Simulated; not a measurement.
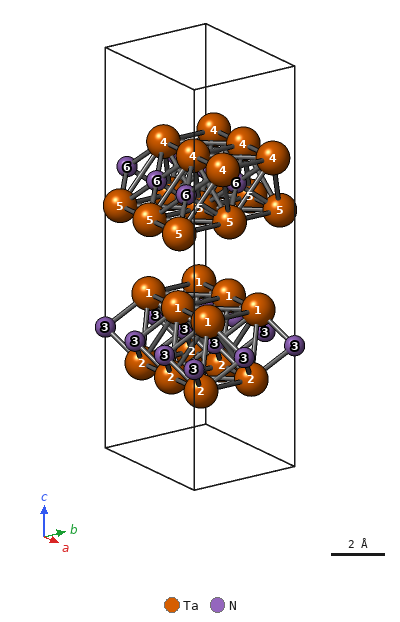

**Figure 1.** The input geometry (ball-and-stick view of the 3 × 2 repeat of the cell, with the vacuum cut short, seen slightly off an axis; atoms are numbered from 1 in the order of the input).

**Single-point calculation, with input and output: Ta₂N**

- system: Ta₂N (slab, 6 atoms in the cell)
- method: DFT, PBE, dispersion d3bj, plane waves, PAW, PAW set soft_1, no spin polarisation

Some settings of this run were made unusual or wrong on purpose. Figures and captions count atoms from 1; the log counts them from 0 in places.

Input:
```yaml
crystal:
  lattice:
    - [3.0708587544, 0.0, 0.0]
    - [-1.5354293772, 2.6594416927, 0.0]
    - [0.0, 0.0, 22.2140392832]
  atoms:
    - { symbol: Ta, position: [0.3333333333, 0.6666666667, 0.3086795496] }
    - { symbol: Ta, position: [0.6666666667, 0.3333333333, 0.2025745945] }
    - { symbol: "N", position: [0.0, 0.0, 0.2556270721] }
    - { symbol: Ta, position: [0.8333333333, 0.6666666667, 0.5858474957] }
    - { symbol: Ta, position: [0.5, 1.0, 0.4797425405] }
    - { symbol: "N", position: [1.1666666667, 1.3333333333, 0.5327950181] }
basis:
  ecutwfc: 420
kpoints:
  mp_grid: { grid: [1, 1, 1] }
hamiltonian:
  xc: pbe
  pseudopotentials: { kind: paw, paw: { folder: soft_1 } }
  dispersion: d3bj
scf:
  occupations: { method: gaussian, width: 0.1 }
  max_iter: 100
output:
  forces: true
  eigenvalues: true
efield:
  axis: 3
  dipole_correction: true
  ramp_width: 0.04
```

Machine: 1 thread of Arm Neoverse N1, 98 GiB of memory available, shared host.

Launched with:
```bash
dft run input.yaml --threads 1 --pin off --max-ram 3072MiB --backend cpu --events-out ev --progress --plain --runs-dir out
```

Log:
```
Engine: dft, aarch64-unknown-linux-gnu
Pseudopotentials: kind: paw
Pseudopotential: Ta, paw, valence charge 13, recommended cutoff 420 eV (normal), [file]
Pseudopotential: N, paw, valence charge 5, recommended cutoff 420 eV (normal), [file]
Functional definition: PBE
  parameter kappa = 0.804
  parameter beta = 0.06672455060314922
  exchange = pbe_x(kappa = kappa, mu = beta*pi^2/3)
  correlation = pbe_c(beta = beta)
Crystal: 6 atoms, lattice volume = 181.417 Å³
Basis set: ecut = 420 eV, 3543 PW (Γ), exchange–correlation on 48×48×300 points (8 copies of the dense FFT grid, shifted against one another)
Bands: 38, of which v1, the nominal top of the filled ones, is band 31 counted from 1 (30 counted from 0)
Symmetry: 2 space group operations
Space group: Cm (ITA 8), of the structure as read, at distance tolerance 5.7e-5 Å
k-points: 1
Non-local potential: Ta, projectors of the file, l = 0: 3, l = 1: 2, l = 2: 2, l = 3: 1
Non-local potential: N, projectors of the file, l = 0: 2, l = 1: 2, l = 2: 1
PAW form: soft (Blöchl's): semilocal exchange-correlation on the pseudo side does not see the compensation charge
PAW one-centre angular grid: Ta, 590 points (default); XC on 64 Gauss nodes
PAW one-centre angular grid: N, 110 points (default); XC on 64 Gauss nodes
Initial density: superposition of atomic densities (neutral atoms: chi_scale 0, normalization atom)
Initial wavefunctions: pseudopotential atomic-orbital guess
Functional: x = pbe(κ = 0.804, μ = 0.2195149727645171), c = pbe(β = 0.06672455060314922)
SCF iter   1: F=—  HF=-40504.270422 eV  |F-HF|=—  |Δ(HF+E_count)|=         —  Δρ=9.00e-2  dr2=2.13e1  ethr=3.10e-3  p=0.000 e·Å  D=1.43e-8 V/Å  ΔV_dip=-0.00 eV  dr2_dipole=6.99e-4  V_vac-E_F(+/−)=7.19/7.19 eV  ⟨swp⟩=8.0  Hψ=185  notcnv=0
efield: sawtooth ramp at fractional position 0.8742 (placed from the atoms, in the widest stretch of the axis that holds none; the zero of the levels goes with the place), width 0.0400; the density the first Hamiltonian is built on has a dipole p = 0.000 e·Å; the dipole correction subtracts the counter field D = 1.43e-8 V/Å, which shifts the + side's vacuum level by -0.00 eV against the − side's; the planar-averaged density in the ramp window peaks in size at 1.2e-6 e/Å³
preconditioner: auto → LDOS  [metal: Δε(μ)=0.068 eV  Ē_g=7.617 eV  σ=0.100 eV  W_gap=0.35  n_scr=16 (ndim 8)  ℏωp=15.1 eV  f_vac=0.428  D(μ)=54.19/eV (n_scr^D=1238)  β→1.0]
SCF iter   2: F=—  HF=-40500.113279 eV  |F-HF|=—  |Δ(HF+E_count)|=    4.16e0  Δρ=8.38e-2  dr2=1.17e1  ethr=3.10e-3  p=-0.000 e·Å  D=-1.50e-4 V/Å  ΔV_dip=0.00 eV  dr2_dipole=2.44e-1  V_vac-E_F(+/−)=7.00/7.00 eV  ⟨swp⟩=4.0  Hψ=101  notcnv=0  defer=1
SCF iter   3: F=—  HF=-40499.968394 eV  |F-HF|=—  |Δ(HF+E_count)|=   1.45e-1  Δρ=4.38e-2  dr2=1.28e1  ethr=3.10e-3  p=-0.003 e·Å  D=-3.41e-3 V/Å  ΔV_dip=0.08 eV  dr2_dipole=2.08e-1  V_vac-E_F(+/−)=8.18/8.11 eV  ⟨swp⟩=4.0  Hψ=62  notcnv=0  defer=1
SCF iter   4: F=—  HF=-40500.240286 eV  |F-HF|=—  |Δ(HF+E_count)|=   2.72e-1  Δρ=2.34e-2  dr2=1.87e0  ethr=3.10e-3  p=-0.001 e·Å  D=-1.12e-3 V/Å  ΔV_dip=0.02 eV  dr2_dipole=9.34e-5  V_vac-E_F(+/−)=7.82/7.79 eV  ⟨swp⟩=2.0  Hψ=67  notcnv=0  defer=1
SCF iter   5: F=—  HF=-40500.397321 eV  |F-HF|=—  |Δ(HF+E_count)|=   1.57e-1  Δρ=2.56e-2  dr2=5.20e0  ethr=3.01e-3  p=-0.001 e·Å  D=-8.54e-4 V/Å  ΔV_dip=0.02 eV  dr2_dipole=1.48e-2  V_vac-E_F(+/−)=7.85/7.83 eV  ⟨swp⟩=2.0  Hψ=54  notcnv=0  defer=1  recentre
SCF iter   6: F=—  HF=-40500.295058 eV  |F-HF|=—  |Δ(HF+E_count)|=   1.02e-1  Δρ=1.26e-2  dr2=2.58e-1  ethr=3.01e-3  p=0.000 e·Å  D=1.77e-5 V/Å  ΔV_dip=-0.00 eV  dr2_dipole=3.17e-2  V_vac-E_F(+/−)=7.74/7.74 eV  ⟨swp⟩=2.0  Hψ=49  notcnv=0  defer=1
SCF iter   7: F=—  HF=-40500.322186 eV  |F-HF|=—  |Δ(HF+E_count)|=   2.71e-2  Δρ=8.59e-3  dr2=6.97e-1  ethr=4.16e-4  p=-0.001 e·Å  D=-6.11e-4 V/Å  ΔV_dip=0.01 eV  dr2_dipole=4.78e-2  V_vac-E_F(+/−)=7.77/7.76 eV  ⟨swp⟩=2.0  Hψ=58  notcnv=0  defer=1  recentre
SCF iter   8: F=—  HF=-40500.315145 eV  |F-HF|=—  |Δ(HF+E_count)|=   7.04e-3  Δρ=4.49e-3  dr2=2.84e-1  ethr=4.16e-4  p=0.000 e·Å  D=4.66e-4 V/Å  ΔV_dip=-0.01 eV  dr2_dipole=1.71e-2  V_vac-E_F(+/−)=7.72/7.73 eV  ⟨swp⟩=1.0  Hψ=37  notcnv=0  defer=1
SCF iter   9: F=—  HF=-40500.314184 eV  |F-HF|=—  |Δ(HF+E_count)|=   9.61e-4  Δρ=3.49e-3  dr2=1.66e-1  ethr=4.16e-4  p=0.000 e·Å  D=2.50e-4 V/Å  ΔV_dip=-0.01 eV  dr2_dipole=1.38e-2  V_vac-E_F(+/−)=7.71/7.72 eV  ⟨swp⟩=1.0  Hψ=37  notcnv=0  defer=1
SCF iter  10: F=—  HF=-40500.314043 eV  |F-HF|=—  |Δ(HF+E_count)|=   1.41e-4  Δρ=1.57e-3  dr2=4.96e-3  ethr=2.68e-4  p=0.000 e·Å  D=2.77e-4 V/Å  ΔV_dip=-0.01 eV  dr2_dipole=7.34e-4  V_vac-E_F(+/−)=7.65/7.66 eV  ⟨swp⟩=1.0  Hψ=37  notcnv=0  defer=1
SCF iter  11: F=—  HF=-40500.314376 eV  |F-HF|=—  |Δ(HF+E_count)|=   3.33e-4  Δρ=1.20e-3  dr2=2.95e-3  ethr=8.00e-6  p=0.000 e·Å  D=2.01e-4 V/Å  ΔV_dip=-0.00 eV  dr2_dipole=4.85e-4  V_vac-E_F(+/−)=7.64/7.65 eV  ⟨swp⟩=2.0  Hψ=43  notcnv=0  defer=1
SCF iter  12: F=—  HF=-40500.315170 eV  |F-HF|=—  |Δ(HF+E_count)|=   7.94e-4  Δρ=8.70e-4  dr2=2.27e-3  ethr=4.75e-6  p=0.000 e·Å  D=2.21e-4 V/Å  ΔV_dip=-0.00 eV  dr2_dipole=4.53e-5  V_vac-E_F(+/−)=7.63/7.63 eV  ⟨swp⟩=2.0  Hψ=50  notcnv=0  defer=1
SCF iter  13: F=—  HF=-40500.315620 eV  |F-HF|=—  |Δ(HF+E_count)|=   4.50e-4  Δρ=5.68e-4  dr2=5.47e-4  ethr=3.66e-6  p=0.000 e·Å  D=1.29e-4 V/Å  ΔV_dip=-0.00 eV  dr2_dipole=2.00e-4  V_vac-E_F(+/−)=7.62/7.63 eV  ⟨swp⟩=1.0  Hψ=37  notcnv=0  defer=1
SCF iter  14: F=—  HF=-40500.315898 eV  |F-HF|=—  |Δ(HF+E_count)|=   2.78e-4  Δρ=4.95e-4  dr2=2.49e-3  ethr=8.82e-7  p=-0.000 e·Å  D=-1.60e-5 V/Å  ΔV_dip=0.00 eV  dr2_dipole=8.93e-4  V_vac-E_F(+/−)=7.62/7.62 eV  ⟨swp⟩=2.0  Hψ=45  notcnv=0  defer=1  recentre
SCF iter  15: F=—  HF=-40500.315875 eV  |F-HF|=—  |Δ(HF+E_count)|=   2.30e-5  Δρ=4.19e-4  dr2=4.89e-4  ethr=8.82e-7  p=0.000 e·Å  D=8.38e-5 V/Å  ΔV_dip=-0.00 eV  dr2_dipole=2.83e-4  V_vac-E_F(+/−)=7.62/7.62 eV  ⟨swp⟩=1.0  Hψ=37  notcnv=0  defer=1
SCF iter  16: F=—  HF=-40500.315956 eV  |F-HF|=—  |Δ(HF+E_count)|=   8.11e-5  Δρ=1.96e-4  dr2=1.90e-4  ethr=7.89e-7  p=0.000 e·Å  D=1.81e-5 V/Å  ΔV_dip=-0.00 eV  dr2_dipole=1.10e-4  V_vac-E_F(+/−)=7.62/7.62 eV  ⟨swp⟩=2.0  Hψ=39  notcnv=0  defer=1
SCF iter  17: F=—  HF=-40500.315985 eV  |F-HF|=—  |Δ(HF+E_count)|=   2.84e-5  Δρ=1.90e-4  dr2=2.04e-4  ethr=3.07e-7  p=-0.000 e·Å  D=-1.67e-5 V/Å  ΔV_dip=0.00 eV  dr2_dipole=3.45e-5  V_vac-E_F(+/−)=7.62/7.62 eV  ⟨swp⟩=2.0  Hψ=43  notcnv=0  defer=1
SCF iter  18: F=—  HF=-40500.315986 eV  |F-HF|=—  |Δ(HF+E_count)|=   1.76e-6  Δρ=1.67e-4  dr2=1.44e-4  ethr=3.07e-7  p=-0.000 e·Å  D=-4.10e-6 V/Å  ΔV_dip=0.00 eV  dr2_dipole=3.56e-5  V_vac-E_F(+/−)=7.62/7.62 eV  ⟨swp⟩=1.0  Hψ=37  notcnv=0  defer=1
SCF iter  19: F=—  HF=-40500.315998 eV  |F-HF|=—  |Δ(HF+E_count)|=   1.16e-5  Δρ=1.54e-4  dr2=2.68e-4  ethr=2.32e-7  p=0.000 e·Å  D=1.93e-5 V/Å  ΔV_dip=-0.00 eV  dr2_dipole=5.61e-5  V_vac-E_F(+/−)=7.62/7.62 eV  ⟨swp⟩=2.0  Hψ=50  notcnv=0  defer=1
SCF iter  20: F=—  HF=-40500.315999 eV  |F-HF|=—  |Δ(HF+E_count)|=   9.39e-7  Δρ=1.12e-4  dr2=5.94e-5  ethr=2.32e-7  p=0.000 e·Å  D=3.10e-5 V/Å  ΔV_dip=-0.00 eV  dr2_dipole=3.53e-6  V_vac-E_F(+/−)=7.62/7.62 eV  ⟨swp⟩=1.0  Hψ=37  notcnv=0  defer=1
SCF iter  21: F=—  HF=-40500.315987 eV  |F-HF|=—  |Δ(HF+E_count)|=   1.14e-5  Δρ=1.26e-4  dr2=2.16e-4  ethr=9.58e-8  p=0.000 e·Å  D=2.47e-5 V/Å  ΔV_dip=-0.00 eV  dr2_dipole=9.20e-5  V_vac-E_F(+/−)=7.62/7.62 eV  ⟨swp⟩=2.0  Hψ=50  notcnv=0  defer=1
SCF iter  22: F=—  HF=-40500.315982 eV  |F-HF|=—  |Δ(HF+E_count)|=   5.36e-6  Δρ=1.11e-4  dr2=1.08e-4  ethr=9.58e-8  p=0.000 e·Å  D=1.65e-5 V/Å  ΔV_dip=-0.00 eV  dr2_dipole=1.15e-5  V_vac-E_F(+/−)=7.62/7.62 eV  ⟨swp⟩=2.0  Hψ=57  notcnv=0  defer=1
SCF iter  23: F=—  HF=-40500.315980 eV  |F-HF|=—  |Δ(HF+E_count)|=   2.33e-6  Δρ=5.70e-5  dr2=4.32e-5  ethr=9.58e-8  p=0.000 e·Å  D=1.99e-5 V/Å  ΔV_dip=-0.00 eV  dr2_dipole=5.05e-6  V_vac-E_F(+/−)=7.62/7.62 eV  ⟨swp⟩=1.0  Hψ=37  notcnv=0  defer=1
SCF iter  24: F=—  HF=-40500.315980 eV  |F-HF|=—  |Δ(HF+E_count)|=   4.09e-7  Δρ=4.02e-5  dr2=1.93e-5  ethr=6.96e-8  p=0.000 e·Å  D=1.98e-5 V/Å  ΔV_dip=-0.00 eV  dr2_dipole=3.13e-10  V_vac-E_F(+/−)=7.62/7.62 eV  ⟨swp⟩=1.0  Hψ=37  notcnv=0  defer=1
SCF iter  25: F=—  HF=-40500.315982 eV  |F-HF|=—  |Δ(HF+E_count)|=   1.62e-6  Δρ=2.71e-5  dr2=8.43e-6  ethr=3.11e-8  p=0.000 e·Å  D=1.33e-5 V/Å  ΔV_dip=-0.00 eV  dr2_dipole=4.70e-7  V_vac-E_F(+/−)=7.62/7.62 eV  ⟨swp⟩=1.0  Hψ=37  notcnv=0  defer=1
SCF iter  26: F=—  HF=-40500.315983 eV  |F-HF|=—  |Δ(HF+E_count)|=   7.61e-7  Δρ=2.14e-5  dr2=4.60e-6  ethr=1.36e-8  p=0.000 e·Å  D=7.73e-6 V/Å  ΔV_dip=-0.00 eV  dr2_dipole=3.65e-7  V_vac-E_F(+/−)=7.62/7.62 eV  ⟨swp⟩=1.0  Hψ=37  notcnv=0  defer=1
SCF iter  27: F=—  HF=-40500.315983 eV  |F-HF|=—  |Δ(HF+E_count)|=   2.00e-7  Δρ=1.63e-5  dr2=2.05e-6  ethr=7.42e-9  p=-0.000 e·Å  D=-3.20e-6 V/Å  ΔV_dip=0.00 eV  dr2_dipole=1.28e-7  V_vac-E_F(+/−)=7.62/7.62 eV  ⟨swp⟩=2.0  Hψ=42  notcnv=0  defer=1
SCF iter  28: F=—  HF=-40500.315983 eV  |F-HF|=—  |Δ(HF+E_count)|=   1.19e-7  Δρ=1.12e-5  dr2=1.40e-6  ethr=3.30e-9  p=-0.000 e·Å  D=-5.07e-6 V/Å  ΔV_dip=0.00 eV  dr2_dipole=6.00e-7  V_vac-E_F(+/−)=7.62/7.62 eV  ⟨swp⟩=1.0  Hψ=37  notcnv=0  defer=1
SCF iter  29: F=—  HF=-40500.315983 eV  |F-HF|=—  |Δ(HF+E_count)|=   2.31e-7  Δρ=9.56e-6  dr2=9.45e-7  ethr=2.26e-9  p=-0.000 e·Å  D=-2.55e-6 V/Å  ΔV_dip=0.00 eV  dr2_dipole=2.81e-7  V_vac-E_F(+/−)=7.62/7.62 eV  ⟨swp⟩=1.0  Hψ=37  notcnv=0  defer=1
SCF iter  30: F=—  HF=-40500.315983 eV  |F-HF|=—  |Δ(HF+E_count)|=   7.31e-8  Δρ=8.71e-6  dr2=4.27e-7  ethr=1.52e-9  p=-0.000 e·Å  D=-2.03e-6 V/Å  ΔV_dip=0.00 eV  dr2_dipole=6.39e-8  V_vac-E_F(+/−)=7.62/7.62 eV  ⟨swp⟩=2.0  Hψ=50  notcnv=0  defer=1
SCF iter  31: F=—  HF=-40500.315983 eV  |F-HF|=—  |Δ(HF+E_count)|=   5.03e-8  Δρ=6.91e-6  dr2=3.07e-7  ethr=6.90e-10  p=-0.000 e·Å  D=-5.42e-6 V/Å  ΔV_dip=0.00 eV  dr2_dipole=1.39e-7  V_vac-E_F(+/−)=7.62/7.62 eV  ⟨swp⟩=2.0  Hψ=50  notcnv=0  defer=1
SCF iter  32: F=—  HF=-40500.315983 eV  |F-HF|=—  |Δ(HF+E_count)|=   1.54e-7  Δρ=4.53e-6  dr2=1.22e-7  ethr=4.96e-10  p=-0.000 e·Å  D=-3.27e-6 V/Å  ΔV_dip=0.00 eV  dr2_dipole=4.18e-9  V_vac-E_F(+/−)=7.62/7.62 eV  ⟨swp⟩=2.0  Hψ=39  notcnv=0  defer=1
SCF iter  33: F=-40500.315983 eV  HF=-40500.315983 eV  |F-HF|=1.72e-8  |Δ(HF+E_count)|=   2.74e-8  Δρ=2.83e-6  dr2=5.68e-8  ethr=1.61e-10  p=-0.000 e·Å  D=-4.18e-6 V/Å  ΔV_dip=0.00 eV  dr2_dipole=2.19e-10  V_vac-E_F(+/−)=7.62/7.62 eV  ⟨swp⟩=14.0  Hψ=165  notcnv=0
SCF 1 converged in 33 iterations: F = -40500.315983 eV  dr2 = 5.68e-8
  greatest PAW one-centre occupation: 0.999 electrons in one spin orbital (limit 2), on the Ta atom at site 1 (counted from 0), in its partial waves of l = 0
```

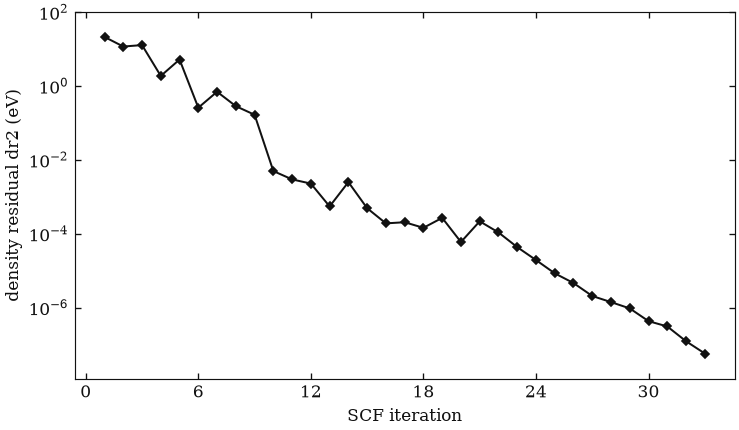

**Figure 2.** Convergence of the self-consistent field: density residual dr2 against the SCF iteration. The residual falls unevenly and jumps up by a factor of two or more 4 times on the way down.

```
SCF converged after 33 iterations
Free energy (F): -40500.315983 eV
Harris-Foulkes:  -40500.315983 eV  (|F-HF|=1.72e-8)
Internal energy: -40500.012231 eV  (E = F + TS)
E sigma→0 (E₀):  -40500.164107 eV
Entropy (-TS):   -0.303752 eV (-50.625 meV/atom)
Fermi energy:    4.508583 eV
Dipole field:    D = -0.000025 V/Å  (p = -0.000025 e·Å, saw-weighted, corrected)
Work function:   Φ+ = 7.6192 eV   Φ− = 7.6186 eV
Levels:          The Fermi level and band energies are counted from a zero that moves with the ramp; work functions are not
--- Per-component energies (eV) ---
  E_band       = -1246.237484
  E_kinetic    = 1832.041950
  E_local      = -41541.606856  (includes V_loc(G=0)·N_el)
  E_nonlocal   = 30.060150
  E_hartree    = 19984.703794
  E_xc         = -1404.077229
  E_vxc        = -1085.246650  (∫ρ·V_xc dr)
  E_paw        = -33473.580416  (= ΣΔE_a)
  E_vpaw       = -450.901634  (= ΣTr[D̂ρ^β])
  E_aug_tail   = 0.001968  (compensation charges beyond the density's cutoff)
  E_efield     = 0.000000  (sawtooth field / dipole correction)
  E_vefield    = 0.000000  (∫n·V_field dr)
  E_ewald      = 14074.536648
  E_disp       = -2.092240  (pairwise vdW)
  E_smearing   = -0.303752  (= −TS)
  E_closure    = -0.000000  (closes the sum)
  Σ components = -40500.315983   (vs F -40500.315983, Δ=0.00e0)
--- Forces (eV/Å), atoms counted from 1 ---
  atom   1  Ta     0.00000000     0.05962020    -1.48749178
  atom   2  Ta     0.00000000    -0.00483549     3.12857116
  atom   3  N      0.00000000    -0.03189666    -0.21011385
  atom   4  Ta     0.00000000     0.04298135    -3.12716039
  atom   5  Ta     0.00000000    -0.09471848     1.48425752
  atom   6  N      0.00000000     0.02885160     0.21187874
  max |Σ_I F_I| component: 5.86e-5 eV/Å
--- Band table (eV) ---
  k-point 0: bands = ["-63.3184", "-63.3179", "-63.2530", "-63.2526", "-30.4887", "-30.4817", "-29.7577", "-29.7507", "-29.5028", "-29.5014", "-29.5004", "-29.4988", "-29.4131", "-29.4117", "-29.4107", "-29.4092", "-12.6877", "-12.6802", "-3.8157", "-3.7813", "-1.7275", "-1.7260", "-1.7254", "-1.7250", "1.8487", "2.7568", "3.5071", "4.4625", "4.4697", "4.4731", "4.4792", "4.4799", "4.5019", "6.0338", "6.2888", "6.4737", "6.5905", "6.6019"]
```

Outcome:

- outcome: converged
- electrons treated: 62
- free energy: −40500.3160 eV
- Fermi energy: 4.509 eV
- gap on the k-point mesh: none (metallic)
- largest force (length of the vector): 3.129 eV/Å
- wall time: 5.6 s
- peak memory: 0.31 GiB

What went wrong:

This input holds a deliberate fault: one k-point for a small cell (`kpoints.mp_grid.grid`). One point cannot sample the zone of a small cell. The program still converged, but the numbers can't be taken as results for the intended system.
